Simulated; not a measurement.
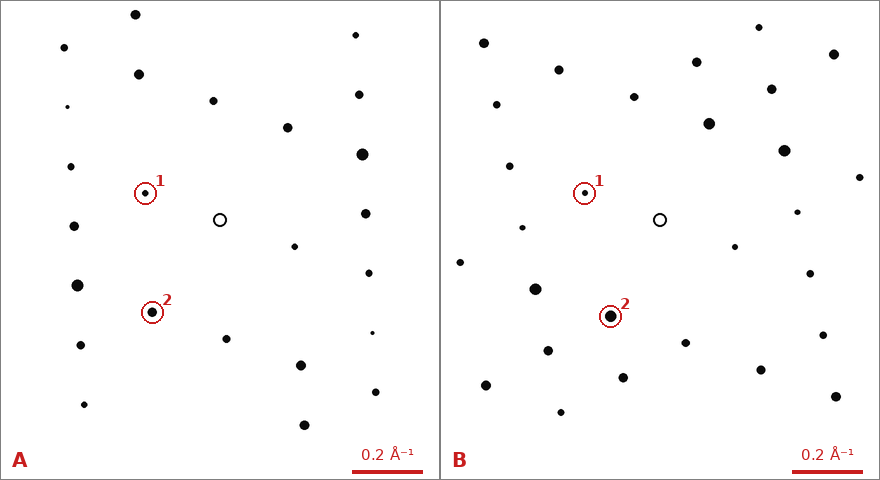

Kinematic electron diffraction patterns (300 kV, B = 0.5 Å², same scale) along [111] of the run's own cell, for the start and the end of one relaxation of Sn4Pb with DFT, PAW plane waves, pbesol. k mesh 4×5×5. The start is a generated model structure, and the relaxation ends in the nearest stationary point of its symmetry, not necessarily the ground state. Spot 1 is -1 1 0 and spot 2 is -1 -1 2 in both.

Start structure:

```
Sn Pb
1.0
    -6.70913    0.00000    0.00000
     0.00000   -6.73955    0.00000
     0.00000    3.36977    5.96816
Sn Pb
8 2
Direct
  0.82700 0.79800 0.25000
  0.17300 0.45200 0.25000
  0.67300 0.29800 0.25000
  0.32700 0.95200 0.25000
  0.67300 0.70200 0.75000
  0.32700 0.04800 0.75000
  0.82700 0.20200 0.75000
  0.17300 0.54800 0.75000
  0.00000 0.00000 0.00000
  0.50000 0.50000 0.00000
```

> Which pattern belongs to the start structure, and which to the relaxed one?

A is the start: its cell gives d(1) = 4.417 Å, d(2) = 3.051 Å and an angle of 73.4°. B is the relaxed structure, with d(1) = 4.381 Å (-0.8 %), d(2) = 3.233 Å (+6.0 %) and 82.5°.

> Name reflections whose intensity changes strongly on relaxation.

1 2 -3 comes into sight; 2 -1 -1 goes from 38 to 4.2 % of the strongest spot; 1 1 -2 goes from 45 to 91 % of the strongest spot; 2 1 -3 goes from 24 to 41 % of the strongest spot.

> Summarise the relaxation behind the change.

The volume changed by +8.9 % to 29.39 Å³ an atom; with the mean shift removed, the atoms moved by up to 0.45 Å relative to the cell; the space group stayed Ccce (No. 68); the free energy fell by 300 meV an atom. Relaxed cell: a = 7.111 Å, b = 6.099 Å, c = 7.431 Å, α = 114.23°, β = 90.00°, γ = 90.00°.

The run behind this (10 atoms in its input) took 4.1 min (wall time) on 2 threads of Intel Xeon 6975P-C (Granite Rapids). The command was `dft run input.yaml --threads 2 --pin off --max-ram 3584MiB --backend cpu --events-out ev --progress --plain --runs-dir out`. The host was shared, so the time is rough. The program was a development build.
